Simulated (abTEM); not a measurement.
# Simulated microscope pictures of Mn₃SnN along [001]

Mn₃SnN in the cubic space group Pm3̄m; a = 3.881 Å. Multislice simulation (abTEM) with 200 keV electrons focused to a probe of 18 mrad half-angle, through 31 Å of crystal along [001], with the atoms at rest. The potential is that of free atoms plus the change by bonding from a PBE density from GPAW (a 550 eV cutoff and 6 × 6 × 6 k-points). The annular bright-field detector collects from 9 to 18 mrad. Symbols in the lower left quarter mark the atom columns.

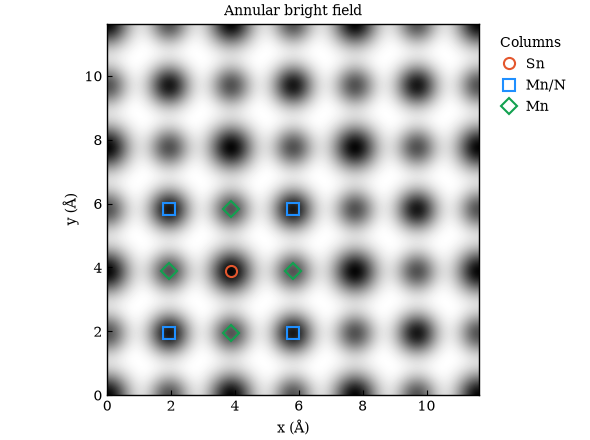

In the annular bright field atoms are dark: the Sn column lies about 38 % under the open gap, Mn/N about 36 % and Mn about 27 %. In the length of one repeat the Mn/N column holds two atoms and the Sn column one.

Run time: 4.8 s on 1 thread of Intel Xeon Platinum 8488C (Sapphire Rapids), shared host (abTEM, STEM image, Mn3SnN).
